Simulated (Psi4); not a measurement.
## Interaction calculation, with input and output: BPNH$_{2}$ClO (part 1 of 2)

The run: interaction calculation of BPNH$_{2}$ClO. Method and program: SAPT0/aug-cc-pVDZ, RHF (Psi4 1.11).

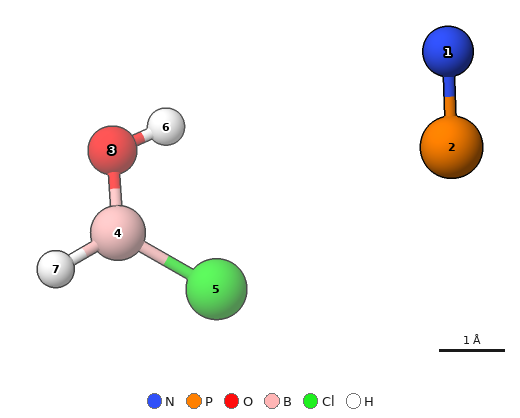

Fig. 1: The input geometry (ball-and-stick view, seen at a tilt; atoms are numbered from 1 in the order of the input).

The input (calc.py):
```python
import psi4

psi4.set_memory('1600 MB')
psi4.set_num_threads(1)
psi4.set_output_file('run.log', False)

geom = psi4.geometry("""
0 1
N      0.000000     0.000000    -0.745430
P      0.000000     0.000000     0.745430
--
0 1
O     -1.508720     7.134870     0.958690
B     -1.129280     6.855060     2.212720
Cl    -1.933670     5.590130     3.146720
H     -2.237110     6.590950     0.641320
H     -0.237910     7.464260     2.710210
symmetry c1
no_reorient
no_com
""")

psi4.set_options({
    'basis': 'aug-cc-pVDZ',
    'reference': 'rhf',
    'scf_type': 'df',
    'freeze_core': 'true',
})

result = psi4.energy("sapt0", molecule=geom)
print('E =', round(result, 9))
```

Launch command:
```bash
python calc.py
```

The program's output:
```
h
    h
    h

    -----------------------------------------------------------------------

    Memory:     1.5 GiB
    Threads:    1
                ecpint, einsums, f̶o̶r̶t̶e̶, gauxc, gcp, g̶d̶m̶a̶, geometric, g̶p̶u̶_̶d̶f̶c̶c̶,
                i̶n̶t̶e̶g̶r̶a̶t̶o̶r̶x̶x̶, i̶p̶i̶, libefp, m̶d̶i̶, m̶p̶2̶d̶, m̶r̶c̶c̶, ooo,
                o̶p̶e̶n̶f̶e̶r̶m̶i̶o̶n̶p̶s̶i̶4̶, pcmsolver, p̶s̶i̶4̶f̶o̶c̶k̶c̶i̶, p̶s̶i̶x̶a̶s̶,
                p̶y̶e̶i̶n̶s̶u̶m̶s̶, r̶e̶s̶p̶, s̶i̶m̶i̶n̶t̶, s̶n̶s̶m̶p̶2̶,
                v̶2̶r̶d̶m̶_̶c̶a̶s̶s̶c̶f̶

   => Loading Basis Set <=

    Name: AUG-CC-PVDZ
    Role: ORBITAL
    Keyword: BASIS

   => Loading Basis Set <=

    Name: AUG-CC-PVDZ
    Role: ORBITAL
    Keyword: BASIS

  //>>>>>>>>>>>>>>>>>>>>>>>>>>>>>>>>>>>//
  //              Dimer HF             //
  //<<<<<<<<<<<<<<<<<<<<<<<<<<<<<<<<<<<//

   => Loading Basis Set <=

    Name: AUG-CC-PVDZ
    Role: ORBITAL
    Keyword: BASIS

         ---------------------------------------------------------
                                   SCF
                              RHF Reference
                        1 Threads,   1525 MiB Core
         ---------------------------------------------------------

  ==> Geometry <==

    Molecular point group: c1
    Full point group: C1

    Geometry (in Angstrom), charge = 0, multiplicity = 1:

       Center              X                  Y                   Z               Mass
    ------------   -----------------  -----------------  -----------------  -----------------
         N            0.000000000000     0.000000000000    -0.745430000000    14.003074004430
         P            0.000000000000     0.000000000000     0.745430000000    30.973761998420
         O           -1.508720000000     7.134870000000     0.958690000000    15.994914619570
         B           -1.129280000000     6.855060000000     2.212720000000    11.009305360000
         CL          -1.933670000000     5.590130000000     3.146720000000    34.968852682000
         H           -2.237110000000     6.590950000000     0.641320000000     1.007825032230
         H           -0.237910000000     7.464260000000     2.710210000000     1.007825032230

  Running in c1 symmetry.

  Rotational constants: A =      0.14760  B =      0.00552  C =      0.00535 [cm^-1]
  Rotational constants: A =   4424.86217  B =    165.49405  C =    160.51254 [MHz]
  Nuclear repulsion =  175.865213682072437

  Charge       = 0
  Multiplicity = 1
  Electrons    = 54
  Nalpha       = 27
  Nbeta        = 27

  ==> Algorithm <==

  SCF Algorithm Type is DF.
  DIIS enabled.
  MOM disabled.
  Fractional occupation disabled.
  Guess Type is SAD.
  Energy threshold   = 1.00e-08
  Density threshold  = 1.00e-08
  Integral threshold = 1.00e-12

  ==> Primary Basis <==

  Basis Set: AUG-CC-PVDZ
    Blend: AUG-CC-PVDZ
    Number of shells: 59
    Number of basis functions: 141
    Number of Cartesian functions: 151
    Spherical Harmonics?: true
    Max angular momentum: 2

   => Loading Basis Set <=

    Name: (AUG-CC-PVDZ AUX)
    Role: JKFIT
    Keyword: DF_BASIS_SCF

  ==> Integral Setup <==

  DFHelper Memory: AOs need 0.080 GiB; user supplied 1.118 GiB.
  SCF_SUBTYPE=INCORE selected. In-core MEM_DF algorithm will be used.
  Using in-core AOs.

  ==> MemDFJK: Density-Fitted J/K Matrices <==

    J tasked:                   Yes
    K tasked:                   Yes
    wK tasked:                   No
    Memory [MiB]:              1144
    Algorithm:                 Core
    Schwarz Cutoff:           1E-12
    Mask sparsity (%):      13.3897
    Fitting Condition:        1E-10

   => Auxiliary Basis Set <=

  Basis Set: (AUG-CC-PVDZ AUX)
    Blend: AUG-CC-PVDZ-JKFIT
    Number of shells: 188
    Number of basis functions: 578
    Number of Cartesian functions: 673
    Spherical Harmonics?: true
    Max angular momentum: 3

  Minimum eigenvalue in the overlap matrix is 2.9573509606E-04.
  Reciprocal condition number of the overlap matrix is 3.8498471110E-05.
    Using symmetric orthogonalization.

  ==> Pre-Iterations <==

  SCF Guess: Superposition of Atomic Densities via on-the-fly atomic UHF (no occupation information).

   -------------------------
    Irrep   Nso     Nmo
   -------------------------
     A        141     141
   -------------------------
    Total     141     141
   -------------------------

  ==> Iterations <==

                           Total Energy        Delta E     RMS |[F,P]|

   @DF-RHF iter SAD:  -953.90811057851408   -9.53908e+02   0.00000e+00
   @DF-RHF iter   1:  -955.25901541772384   -1.35090e+00   4.70864e-03 ADIIS/DIIS
   @DF-RHF iter   2:  -955.24698196108943    1.20335e-02   4.83975e-03 ADIIS/DIIS
   @DF-RHF iter   3:  -955.47249469480073   -2.25513e-01   6.11476e-04 ADIIS/DIIS
   @DF-RHF iter   4:  -955.47644261994390   -3.94793e-03   2.92071e-04 ADIIS/DIIS
   @DF-RHF iter   5:  -955.47735923546804   -9.16616e-04   6.43360e-05 DIIS
   @DF-RHF iter   6:  -955.47744472542183   -8.54900e-05   2.19015e-05 DIIS
   @DF-RHF iter   7:  -955.47745717456780   -1.24491e-05   5.01221e-06 DIIS
   @DF-RHF iter   8:  -955.47745802985378   -8.55286e-07   1.47549e-06 DIIS
   @DF-RHF iter   9:  -955.47745809355877   -6.37050e-08   3.73657e-07 DIIS
   @DF-RHF iter  10:  -955.47745809681010   -3.25133e-09   8.25917e-08 DIIS
   @DF-RHF iter  11:  -955.47745809701803   -2.07933e-10   2.85454e-08 DIIS
   @DF-RHF iter  12:  -955.47745809705248   -3.44471e-11   1.23105e-08 DIIS
   @DF-RHF iter  13:  -955.47745809705998   -7.50333e-12   7.64147e-09 DIIS
  Energy and wave function converged.

  ==> Post-Iterations <==

    Orbital Energies [Eh]
    ---------------------

    Doubly Occupied:

       1A   -104.838292     2A    -80.006056     3A    -20.611909
       4A    -15.628391     5A    -10.567005     6A     -8.034182
       7A     -8.031953     8A     -8.031663     9A     -7.697463
      10A     -7.551283    11A     -5.443400    12A     -5.442250
      13A     -5.442246    14A     -1.408345    15A     -1.146163
      16A     -1.117153    17A     -0.796488    18A     -0.667761
      19A     -0.663185    20A     -0.624771    21A     -0.577999
      22A     -0.514803    23A     -0.487051    24A     -0.479829
      25A     -0.465494    26A     -0.445483    27A     -0.445445

    Virtual:

      28A      0.028843    29A      0.029480    30A      0.039594
      31A      0.046649    32A      0.052590    33A      0.054603
      34A      0.071851    35A      0.080916    36A      0.093816
      37A      0.099671    38A      0.113877    39A      0.118942
      40A      0.134500    41A      0.141514    42A      0.168216
      43A      0.172468    44A      0.182144    45A      0.207020
      46A      0.215388    47A      0.218955    48A      0.227260
      49A      0.230994    50A      0.235956    51A      0.243929
      52A      0.255255    53A      0.262854    54A      0.274950
      55A      0.278471    56A      0.292616    57A      0.326044
      58A      0.346134    59A      0.358663    60A      0.368726
      61A      0.376532    62A      0.391047    63A      0.404864
      64A      0.406991    65A      0.441555    66A      0.453916
      67A      0.477558    68A      0.505790    69A      0.524964
      70A      0.530617    71A      0.549540    72A      0.550466
      73A      0.572150    74A      0.600840    75A      0.606958
      76A      0.627412    77A      0.653571    78A      0.663533
      79A      0.664619    80A      0.672169    81A      0.704558
      82A      0.718473    83A      0.739377    84A      0.747987
      85A      0.756390    86A      0.824520    87A      0.829033
      88A      0.835802    89A      0.860227    90A      0.883887
      91A      0.888736    92A      0.955203    93A      0.985141
      94A      0.990141    95A      1.014886    96A      1.076878
      97A      1.088596    98A      1.095732    99A      1.096554
     100A      1.099833   101A      1.128842   102A      1.194137
     103A      1.242888   104A      1.262944   105A      1.276433
     106A      1.343863   107A      1.345158   108A      1.362075
     109A      1.400456   110A      1.402448   111A      1.440878
     112A      1.446346   113A      1.449920   114A      1.478705
     115A      1.529592   116A      1.547706   117A      1.617857
     118A      1.633240   119A      1.726926   120A      1.809429
     121A      1.858336   122A      1.999533   123A      2.054581
     124A      2.136811   125A      2.179968   126A      2.269589
     127A      2.521926   128A      2.524792   129A      2.526032
     130A      2.551251   131A      2.594008   132A      2.595569
     133A      2.733373   134A      2.922500   135A      2.988995
     136A      3.140063   137A      3.621994   138A      3.662217
     139A      3.666777   140A      3.799367   141A      4.185994

    Final Occupation by Irrep:
              A
    DOCC [    27 ]
    NA   [    27 ]
    NB   [    27 ]

  @DF-RHF Final Energy:  -955.47745809705998

   => Energetics <=

    Nuclear Repulsion Energy =            175.8652136820724365
    One-Electron Energy =               -1668.3532156264150217
    Two-Electron Energy =                 537.0105438472826336
    Total Energy =                       -955.4774580970599800

Computation Completed

Properties will be evaluated at   0.000000,   0.000000,   0.000000 [a0]

Properties computed using the SCF density matrix

 Multipole Moments:

 ------------------------------------------------------------------------------------
     Multipole            Electronic (a.u.)      Nuclear  (a.u.)        Total (a.u.)
 ------------------------------------------------------------------------------------

 L = 1.  Multiply by 2.5417464519 to convert [e a0] to [Debye]
 Dipole X            :        100.0659628         -100.2756145           -0.2096518
 Dipole Y            :       -378.8116927          378.7798793           -0.0318134
 Dipole Z            :       -153.1553117          154.0926713            0.9373596
 Magnitude           :                                                    0.9610458

 ------------------------------------------------------------------------------------

	total time  =          2 seconds =       0.03 minutes

  //>>>>>>>>>>>>>>>>>>>>>>>>>>>>>>>>>>>//
  //            Monomer A HF           //
  //<<<<<<<<<<<<<<<<<<<<<<<<<<<<<<<<<<<//

  ==> Geometry <==

    Molecular point group: c1
    Full point group: C1

    Geometry (in Angstrom), charge = 0, multiplicity = 1:

       Center              X                  Y                   Z               Mass
    ------------   -----------------  -----------------  -----------------  -----------------
         N            0.000000000000     0.000000000000    -0.745430000000    14.003074004430
         P            0.000000000000     0.000000000000     0.745430000000    30.973761998420
      Gh(O)          -1.508720000000     7.134870000000     0.958690000000    15.994914619570
      Gh(B)          -1.129280000000     6.855060000000     2.212720000000    11.009305360000
      Gh(CL)         -1.933670000000     5.590130000000     3.146720000000    34.968852682000
      Gh(H)          -2.237110000000     6.590950000000     0.641320000000     1.007825032230
      Gh(H)          -0.237910000000     7.464260000000     2.710210000000     1.007825032230

  Running in c1 symmetry.

  Rotational constants: A =      0.14760  B =      0.00552  C =      0.00535 [cm^-1]
  Rotational constants: A =   4424.86217  B =    165.49405  C =    160.51254 [MHz]
  Nuclear repulsion =   37.269500234998588

  Charge       = 0
  Multiplicity = 1
  Electrons    = 22
  Nalpha       = 11
  Nbeta        = 11

  ==> Iterations <==

                           Total Energy        Delta E     RMS |[F,P]|

   @DF-RHF iter SAD:  -394.31543290253956   -3.94315e+02   0.00000e+00
   @DF-RHF iter   1:  -395.01182054156857   -6.96388e-01   3.56310e-03 ADIIS/DIIS
   @DF-RHF iter   2:  -394.94905523959034    6.27653e-02   4.41003e-03 ADIIS/DIIS
   @DF-RHF iter   3:  -395.14938812609466   -2.00333e-01   1.99841e-04 ADIIS/DIIS
   @DF-RHF iter   4:  -395.15021901298081   -8.30887e-04   1.03675e-04 ADIIS/DIIS
   @DF-RHF iter   5:  -395.15039720006916   -1.78187e-04   3.01262e-05 DIIS
   @DF-RHF iter   6:  -395.15041992410380   -2.27240e-05   4.95231e-06 DIIS
   @DF-RHF iter   7:  -395.15042095850583   -1.03440e-06   1.15568e-06 DIIS
   @DF-RHF iter   8:  -395.15042099729141   -3.87856e-08   2.35925e-07 DIIS
   @DF-RHF iter   9:  -395.15042099863786   -1.34645e-09   2.14569e-08 DIIS
   @DF-RHF iter  10:  -395.15042099864860   -1.07434e-11   3.02857e-09 DIIS
  Energy and wave function converged.

  ==> Post-Iterations <==

    Final Occupation by Irrep:
              A
    DOCC [    11 ]
    NA   [    11 ]
    NB   [    11 ]

  @DF-RHF Final Energy:  -395.15042099864860

   => Energetics <=

    Nuclear Repulsion Energy =             37.2695002349985884
    One-Electron Energy =                -619.4346151022399454
    Two-Electron Energy =                 187.0146938685927012
    Total Energy =                       -395.1504209986485989

Computation Completed
```

Time and hardware: the Psi4 run behind this (7 atoms in its input) took 6.3 s on one thread of AMD EPYC 9B45 (Zen 5). The host was shared with other jobs, which can slow a run.
